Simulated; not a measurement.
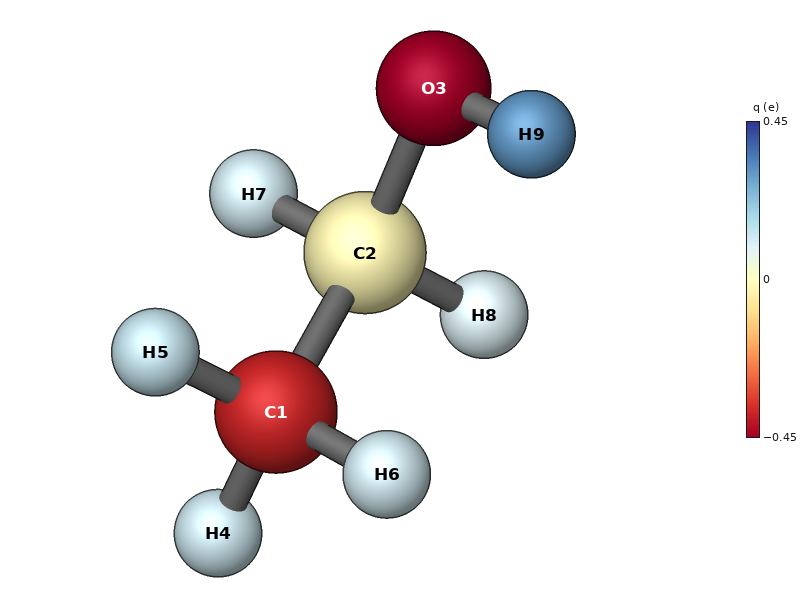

Atoms are coloured by their Mulliken charges. Computed geometry: PBE0-D4/def2-TZVP optimisation. No frequency run is at hand to confirm it as a minimum. Level of theory: RKS PBE0-D4/def2-TZVP.

Question: Which atom carries the highest charge (most positive or least negative)?

Answer: H9 (0.30 e).

Question: And the lowest?

Answer: O3 (−0.45 e).

Give the Mulliken charges atom by atom.

```csv
atom,value (e)
C1,−0.38
C2,−0.02
O3,−0.45
H4,0.11
H5,0.13
H6,0.11
H7,0.11
H8,0.09
H9,0.30
```

Mulliken values depend strongly on the basis set and can even reverse the polarity of a bond.

Time and hardware: the PBE0-D4/def2-TZVP relaxation behind this (9 atoms in its input) took 17 s (wall time) on 4 threads of AMD EPYC 7R13. The host was shared with other jobs. The program was a development build.
